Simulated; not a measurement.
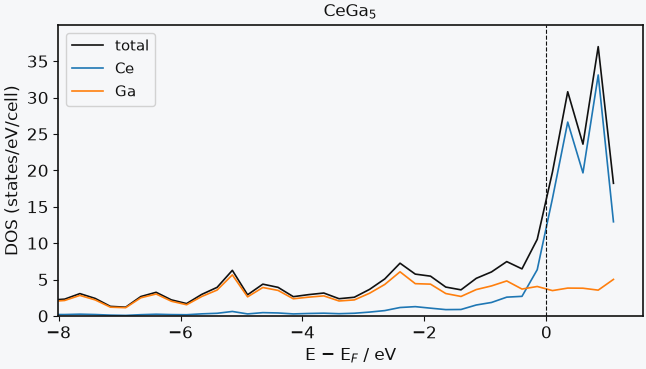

What does this figure show?

Density of states of CeGa5, space group P6/mmm, 12 atoms in the cell, a structure borrowed from another compound. Method: DFT with PBE, PAW plane waves, spin-polarised, 5×5×3 k mesh, 420 eV cutoff, Gaussian smearing of 0.14 eV. Energies are counted from the Fermi level. The partial curves are projected on Löwdin-orthogonalised atomic shells.

It is a metal. The density of states at the Fermi level isn't well fixed here: it changes fast, and within 0.3 eV it runs from 8.1 to 29 per eV and cell. The tallest peak in the window is at 0.8 eV; by projected weight it is Ce almost alone.

The run may have settled in a state above the lowest, so this need not be the ground state. The structure was built from a prototype or by substitution, so it need not be a known phase.

Run time: the run behind this (12 atoms in its input) took 96 s of wall time on 2 threads (processor not recorded). The program was a development build.
